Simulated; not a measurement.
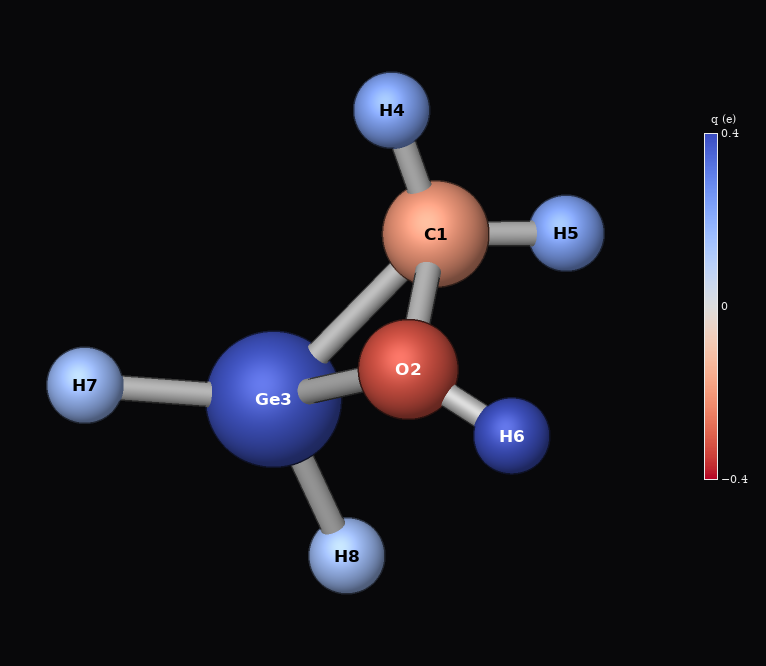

Atoms are coloured by their Mulliken charges. State: charge +1, singlet. The geometry was computed by an optimisation with PBE0-D4/def2-TZVP. No frequency run is at hand to confirm it as a minimum. Method: RKS PBE0-D4/def2-TZVP.

List the Mulliken charges.

```json
{"atom": "C1", "value (e)": "−0.20"}
{"atom": "O2", "value (e)": "−0.32"}
{"atom": "Ge3", "value (e)": "0.38"}
{"atom": "H4", "value (e)": "0.22"}
{"atom": "H5", "value (e)": "0.22"}
{"atom": "H6", "value (e)": "0.39"}
{"atom": "H7", "value (e)": "0.16"}
{"atom": "H8", "value (e)": "0.15"}
```

Mulliken values depend strongly on the basis set and can even reverse the polarity of a bond.

A run of the PBE0-D4/def2-TZVP calculation behind this (8 atoms in its input) took 19 s of wall time on 2 threads of Arm Neoverse V2. The host was shared with other jobs. The program was a development build.
